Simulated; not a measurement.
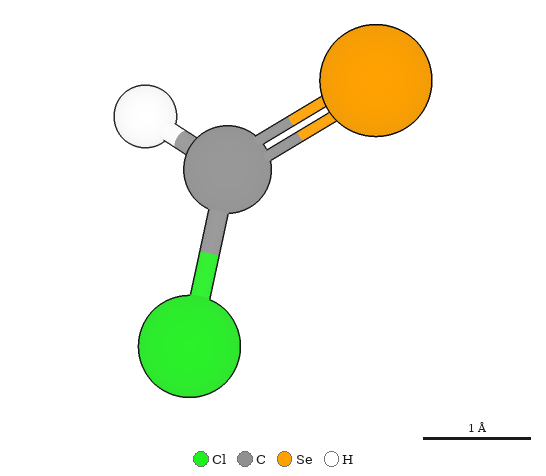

The picture shows the input geometry.

The calculation was set up as follows.

```yaml
crystal:
  periodic: [false, false, false]
  atoms:
    - {symbol: Cl, position_ang: [1.387500, -0.102725, -0.893451]}
    - {symbol: C, position_ang: [0.004559, -0.057575, 0.107248]}
    - {symbol: Se, position_ang: [-1.546327, 0.615491, -0.304822]}
    - {symbol: H, position_ang: [0.209769, -0.515392, 1.070724]}
basis:
  gaussian: {orbitals: def2-SVP}
hamiltonian: {xc: {name: revPBE}, dispersion: d4}
md: {timestep: 2 fs, n_steps: 30, ensemble: nvt_langevin, temperature: 1500, initial_velocities: maxwell_boltzmann, friction: 0.01, seed: 76}
```

Command:

```sh
dft run in.yaml --threads 2 --pin off --events-out ev --progress --plain --max-ram 4352MiB
```

Output (its end):

```
mean field -78903.73446866 eV, -2899.6587588510 hartree, gradient 1.5e-5 eV, S^2 0.000000; 1 other end points of the search recorded, 0 dependent functions left out
the calculation of the forces begins
reference -78903.73449760 eV, -2899.6587599148 hartree; 29, 29 occupied and 40, 40 virtual orbitals, 757 factors
md step    30: t =    60.00 fs  T =  1474.4 K  F+E_penalty+E_count = -78903.99546363 eV  E_kin = 0.762335 eV  (27 SCF iters, 9 dispersion substeps)
Total energy: -78903.99549257 eV, -2899.6683513031 hartree
Atom 0 at     1.449068     0.736195    -1.202246 Å, force    -1.257435    -0.674087     0.383631 eV/Å
Atom 1 at     0.111297     0.015220    -0.123606 Å, force     0.757260     1.808879     0.640719 eV/Å
Atom 2 at    -1.607596     0.552408    -0.038307 Å, force     1.433652    -0.790151    -0.345275 eV/Å
Atom 3 at     0.738789    -0.388207     0.731284 Å, force    -0.933476    -0.344641    -0.679075 eV/Å
Dipole moment:     0.034590    -0.070444     0.186493 e Å
```

The run converged.

The run behind this (4 atoms in its input) took 25 s of wall time on 2 threads of Arm Neoverse V1. The host was shared with other jobs. The program was a development build.
